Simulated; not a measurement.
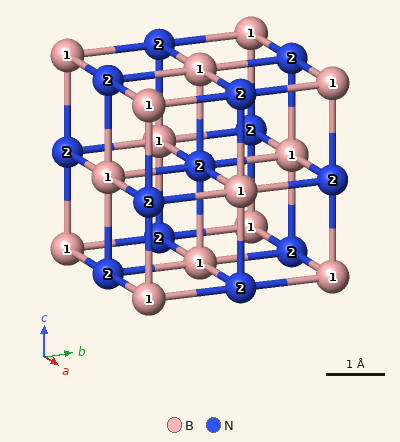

Figure 1. The structure (ball-and-stick view of the cell 4 times as large as that of the calculation, set on its symmetry axes, seen slightly off an axis; atoms are numbered from 1 in the order of the input).

# BN: single-point calculation

System: BN (2 atoms in the cell).
Method: DFT, PBE, plane waves, PAW.

The structure was made by a generator, so it may or may not be a known phase. The run did not end well. Figures and captions count atoms from 1; the log counts them from 0 in places.

### Input
```yaml
crystal:
  lattice:
    - [0.0, 1.7516872154, 1.7516872154]
    - [1.7516872154, 0.0, 1.7516872154]
    - [1.7516872154, 1.7516872154, 0.0]
  atoms:
    - { symbol: B, position: [0.0, 0.0, 0.0] }
    - { symbol: "N", position: [0.5, 0.5, 0.5] }
basis:
  ecutwfc: 420
kpoints:
  mp_grid: { grid: [18, 18, 18] }
hamiltonian:
  xc: pbe
scf:
  occupations: { method: gaussian, width: 0.02 }
  lower_state_search: full
output:
  forces: true
  eigenvalues: true
  stress: true
```

Run on 1 thread of Intel Xeon @ 2.90GHz (Ice Lake), 192 GiB of memory available, shared host.

Launched with:
```bash
dft run input.yaml --threads 1 --pin off --max-ram 2560MiB --backend cpu --events-out ev --progress --plain --runs-dir out
```

### Log
```
the run goes by scf.lower_state_search full: where its kind and settings allow, a search for a lower-energy state can add stability tests and further SCF calculations, which can take many times as long as the SCF (see the manual's entry of the key); standard usually adds fewer, off none
Engine: dft, x86_64-unknown-linux-gnu
Pseudopotentials: kind: paw
Pseudopotential: B, paw, valence charge 3, recommended cutoff 420 eV (normal), B.paw
Pseudopotential: N, paw, valence charge 5, recommended cutoff 420 eV (normal), N.paw
Functional definition: PBE
  parameter kappa = 0.804
  parameter beta = 0.06672455060314922
  exchange = pbe_x(kappa = kappa, mu = beta*pi^2/3)
  correlation = pbe_c(beta = beta)
Crystal: 2 atoms, lattice volume = 10.750 Å³
Basis set: ecut = 420 eV, 181 PW (Γ), exchange–correlation on 36×36×36 points (8 copies of the dense FFT grid, shifted against one another)
Bands: 8, of which v1, the nominal top of the filled ones, is band 4 counted from 1 (3 counted from 0)
Symmetry: 48 space group operations
Space group: Fm-3m (ITA 225), of the structure as read, at distance tolerance 2.2e-5 Å
k-points: 195 of 5832
Non-local potential: B, projectors of the file, l = 0: 2, l = 1: 2, l = 2: 1
Non-local potential: N, projectors of the file, l = 0: 2, l = 1: 2, l = 2: 1
PAW form: soft (Blöchl's): semilocal exchange-correlation on the pseudo side does not see the compensation charge
PAW one-centre angular grid: B, 110 points (default); XC on 64 Gauss nodes
PAW one-centre angular grid: N, 110 points (default); XC on 64 Gauss nodes
Initial density: superposition of atomic densities (neutral atoms: chi_scale 0, normalization atom), corrected by the library's trained network
Initial wavefunctions: pseudopotential atomic-orbital guess
Functional: x = pbe(κ = 0.804, μ = 0.2195149727645171), c = pbe(β = 0.06672455060314922)
SCF iter   1: F=—  HF=-538.774158 eV  |F-HF|=—  |Δ(HF+E_count)|=         —  Δρ=1.29e-2  dr2=1.46e-2  ethr=1.77e-3  ⟨swp⟩=4.7  Hψ=10077  notcnv=0
preconditioner: auto → none  [insulator: Δε(μ)=1.246 eV  Ē_g=18.473 eV  σ=0.020 eV  W_gap=1.00  n_scr=0 (ndim 8)  ℏωp=32.0 eV  f_vac=0.000  D(μ)=0.00/eV (n_scr^D=0)  ε∞_Penn≈4.0]
SCF iter   2: F=—  HF=-538.771336 eV  |F-HF|=—  |Δ(HF+E_count)|=   2.82e-3  Δρ=4.79e-3  dr2=2.04e-3  ethr=1.82e-4  ⟨swp⟩=2.0  Hψ=3682  notcnv=0
SCF iter   3: F=—  HF=-538.771068 eV  |F-HF|=—  |Δ(HF+E_count)|=   2.68e-4  Δρ=5.25e-4  dr2=1.28e-5  ethr=2.55e-5  ⟨swp⟩=2.8  Hψ=2852  notcnv=0
SCF iter   4: F=—  HF=-538.771080 eV  |F-HF|=—  |Δ(HF+E_count)|=   1.23e-5  Δρ=5.60e-5  dr2=2.51e-7  ethr=1.60e-7  ⟨swp⟩=2.4  Hψ=2271  notcnv=0
iter 5 did not close the SCF: its close was put off for the readings that it lacked (scf_convergence_deferred on its scf_iter line)
SCF iter   5: F=-538.771080 eV  HF=-538.771080 eV  |F-HF|=5.02e-10  |Δ(HF+E_count)|=   4.59e-8  Δρ=7.61e-6  dr2=3.81e-9  ethr=3.13e-9  ⟨swp⟩=1.4  Hψ=1712  notcnv=0
SCF iter   6: F=-538.771080 eV  HF=-538.771080 eV  |F-HF|=1.36e-12  |Δ(HF+E_count)|=  7.59e-10  Δρ=3.65e-7  dr2=5.57e-12  ethr=4.77e-11  ⟨swp⟩=1.4  Hψ=4689  notcnv=0
SCF 1 converged in 6 iterations: F = -538.771080 eV  dr2 = 5.57e-12
  greatest PAW one-centre occupation: 0.788 electrons in one spin orbital (limit 2), on the N atom at site 1 (counted from 0), in its partial waves of l = 0
Symmetry: 1 space group operations
k-points: 2920 of 5832 (time reversal used)
Initial density: read from a saved state, or passed on in memory by an earlier SCF of this step, an earlier step, the calling program or the single point that the run made first
iter 1 solved again at ethr=4.57e-8 eV; its pass at ethr=3.10e-3 eV (dr2=3.66e-6 eV) is discarded
SCF iter   1: F=—  HF=-538.771080 eV  |F-HF|=—  |Δ(HF+E_count)|=         —  Δρ=5.87e-7  dr2=2.29e-11  ethr=4.57e-8  ⟨swp⟩=2.7  Hψ=217469  notcnv=0
eigensolver tolerance schedule: the retry pair's looser diagonalisation over-reported the residual by 159756.20 of it (diagonalisation noise at an unbounded share of the residual, at the tolerance the schedule requests for it); recorded, not acted on — ethr = c·dr2/N_el stays at c = 1.0e-1
preconditioner: auto → none  [insulator: Δε(μ)=1.126 eV  Ē_g=18.440 eV  σ=0.020 eV  W_gap=1.00  n_scr=0 (ndim 8)  ℏωp=32.0 eV  f_vac=0.000  D(μ)=0.00/eV (n_scr^D=0)  ε∞_Penn≈4.0]
iter 2 did not close the SCF: its close was put off for the readings that it lacked (scf_convergence_deferred on its scf_iter line)
SCF iter   2: F=-538.771080 eV  HF=-538.771080 eV  |F-HF|=5.00e-12  |Δ(HF+E_count)|=   5.12e-9  Δρ=5.80e-7  dr2=2.17e-11  ethr=1.00e-12  ⟨swp⟩=2.9  Hψ=40981  notcnv=0
iter 3 did not close the SCF: its close was put off for the readings that it lacked (scf_convergence_deferred on its scf_iter line)
SCF iter   3: F=-538.771080 eV  HF=-538.771080 eV  |F-HF|=1.93e-12  |Δ(HF+E_count)|=  1.82e-12  Δρ=4.15e-7  dr2=1.09e-11  ethr=1.00e-12  ⟨swp⟩=1.0  Hψ=23360  notcnv=0
iter 4 did not close the SCF: its close was put off for the readings that it lacked (scf_convergence_deferred on its scf_iter line)
SCF iter   4: F=-538.771080 eV  HF=-538.771080 eV  |F-HF|=5.68e-13  |Δ(HF+E_count)|=  2.27e-13  Δρ=1.73e-7  dr2=2.03e-12  ethr=1.00e-12  ⟨swp⟩=1.0  Hψ=23360  notcnv=0
iter 5 did not close the SCF: its close was put off for the readings that it lacked (scf_convergence_deferred on its scf_iter line)
SCF iter   5: F=-538.771080 eV  HF=-538.771080 eV  |F-HF|=4.55e-13  |Δ(HF+E_count)|=  2.27e-13  Δρ=1.06e-7  dr2=7.78e-13  ethr=1.00e-12  ⟨swp⟩=1.0  Hψ=23360  notcnv=0
SCF iter   6: F=-538.771080 eV  HF=-538.771080 eV  |F-HF|=2.27e-13  |Δ(HF+E_count)|=  1.14e-13  Δρ=5.04e-8  dr2=1.77e-13  ethr=1.00e-12  ⟨swp⟩=1.0  Hψ=58400  notcnv=0
SCF 2 converged in 6 iterations: F = -538.771080 eV  dr2 = 1.77e-13
Step cancelled. What follows is not a result of the run: it is the report of the last solve that finished, which converged after 6 SCF iterations.
Free energy (F): -538.771080 eV
Harris-Foulkes:  -538.771080 eV  (|F-HF|=2.27e-13)
Internal energy: -538.771080 eV  (E = F + TS)
E sigma→0 (E₀):  -538.771080 eV
Fermi energy:    15.023582 eV
--- Per-component energies (eV) ---
  E_band       = 45.964170
  E_kinetic    = 182.897626
  E_local      = -127.258272  (includes V_loc(G=0)·N_el)
  E_nonlocal   = 55.848287
  E_hartree    = 35.971401
  E_xc         = -92.914230
  E_vxc        = -115.715085  (∫ρ·V_xc dr)
  E_paw        = -205.768741  (= ΣΔE_a)
  E_vpaw       = -21.751286  (= ΣTr[D̂ρ^β])
  E_aug_tail   = 0.000095  (compensation charges beyond the density's cutoff)
  E_ewald      = -387.547246
  E_smearing   = -0.000000  (= −TS)
  E_closure    = -0.000000  (closes the sum)
  Σ components = -538.771080   (vs F -538.771080, Δ=0.00e0)
End of that report.
Error: SIGTERM received: cancelled by the caller after 7 completed passes of a stability check
```

### Outcome

- outcome: stopped at the time limit
- space group (tolerance 0.01 Å): Fm-3m (225)
- wall time: 50 s
- peak memory: 0.81 GiB

Settings chosen away from the usual ones: kpoints.mp_grid.grid set to [18, 18, 18] (from [14, 14, 14]); scf.lower_state_search set to full. The run was cut off by its time limit, so the output is incomplete.
